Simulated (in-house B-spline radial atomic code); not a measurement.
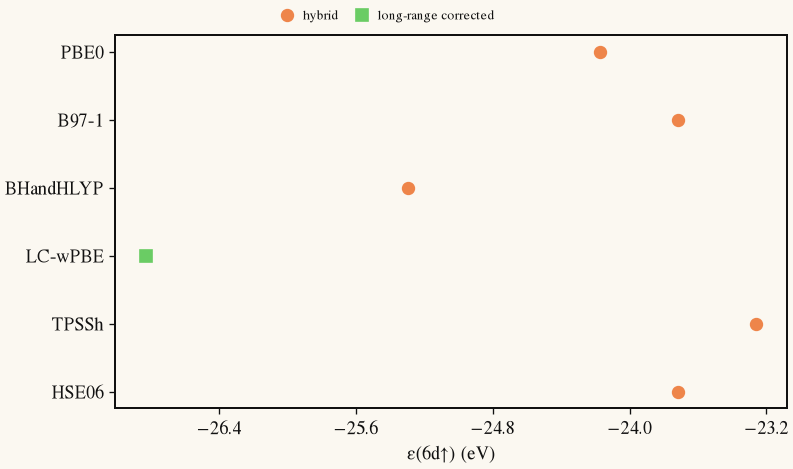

Bh²⁺ (Z = 107, 105 electrons) in the configuration [Rn] 5f14 6d4 7s1 (high spin). All runs are scalar-relativistic, spin-polarised and spherical, computed with an in-house B-spline radial code (spin-free X2C). The plot shows the eigenvalue (eV) of the 6d up orbital by 6 methods.

How much do the methods differ, and in which order?

The deepest is LC-wPBE (−26.8) and the shallowest TPSSh (−23.3), a spread of 3.57 eV. In order (eV): LC-wPBE (−26.8), BHandHLYP (−25.3), PBE0 (−24.2), B97-1 (−23.7), HSE06 (−23.7), TPSSh (−23.3).

Cost: 6 timed runs behind this took 1.4 to 11 s of wall time each (median 1.8 s), on one thread (processor not recorded).
